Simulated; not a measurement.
# Hg2C (model cell, started as cuprite): heat capacity C_V against temperature, fitted and tested on a withheld row

System: Hg2C (model cell, started as cuprite), 2 C and 4 Hg in the cell, space group Pn-3m. Cell as run: a = 4.882, b = 4.882, c = 4.882 Å, angles 90.0, 90.0, 90.0°, 6 atoms. From the study “Hg2C (model cell, started as cuprite): from the cell to its phonons”.

Method: DFT PBEsol, scalar-relativistic, plane waves, PAW. Settings shared by all rows: cutoff 420 eV, 6×6×6 k-mesh, 2×2×2 q-mesh, fixed occupations. The program's warnings: phonon interpolation lacks quadrupole term. Without the field, the optical modes at Γ span 53 to 640 cm⁻¹. With the macroscopic field of the longitudinal modes the top of the zone-centre spectrum lies at 659 cm⁻¹, against 640 cm⁻¹ without it. Spin-orbit coupling is left out, which can matter for the heavy elements here. The starting cell was built on a prototype and not taken from a measurement, so the phase need not exist. These are harmonic frequencies at zero temperature: anharmonic shifts, linewidths and thermal expansion are left out.

Harmonic thermodynamic functions per atom, from the density of states. Interpolated from a 2×2×2 q mesh.

The table, with one value held back:

```csv
temperature (K),heat capacity C_V (J/mol-atom/K)
0,0.00
50,10.64
100,14.69
200,18.24
300,20.77
400,22.24
500,23.08
600,23.60
700,23.93
800,24.15
900,24.31
1000,?
```

What heat capacity C_V should the row at temperature = 1000 K hold? Fit a suitable law to the other rows.

**Law.** At high temperature the harmonic heat capacity approaches 3R as C_V = 3R (1 − Θ²/20T² + b/T⁴), a parabola in 1/T², with Θ the second-moment Debye temperature. Only rows above 0.85 × 3R are used. In symbols, C_V = c0 + c1 w + c2 w², w = 10⁴/T², with heat capacity C_V in J/mol-atom/K.

**Fit.** Least squares on 6 rows gives c0 = 24.9257, c1 = -51.6599 and c2 = 138.952.

```csv
temperature (K),w,computed,fit,computed − fit
400,0.0625,22.24,22.240,0.000
500,0.04,23.08,23.082,-0.002
600,0.027778,23.60,23.598,0.002
700,0.020408,23.93,23.929,0.001
800,0.015625,24.15,24.152,-0.002
900,0.012346,24.31,24.309,0.001
```

The intercept, 24.93, stands against 3R = 24.94 J/(mol K). From the linear term, Θ = √(−20 × 10⁴ c1 / c0) = 644 K.

**Prediction.** At temperature = 1000 K, w = 0.01, so the law predicts 24.423 J/mol-atom/K. The computed value is 24.43 J/mol-atom/K, within one unit of its last digit of the prediction. The row lies beyond the fitted rows, so this is an extrapolation. The miss is of the size of the rounding of the printed values.

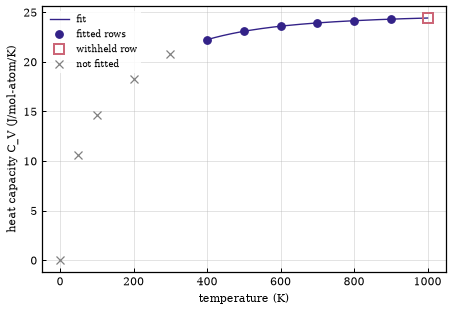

The rows, the fitted law and the withheld row.

The run (DFPT phonons, PBEsol, Hg2C, 6 atoms, k-mesh 6×6×6, cutoff 420 eV, q-mesh 2×2×2) took 70 s on 8 threads of Arm Neoverse V2, shared host.

[Logs are printed without paths, hosts, clocks, repeated set-up lines and the standing remarks that a program may print on its own settings, such as how far it seeks lower states.]

[Hosts, paths, dates, database ids (printed as entryN), source tags and the programs' standing remarks are cut or masked in the printed files.]
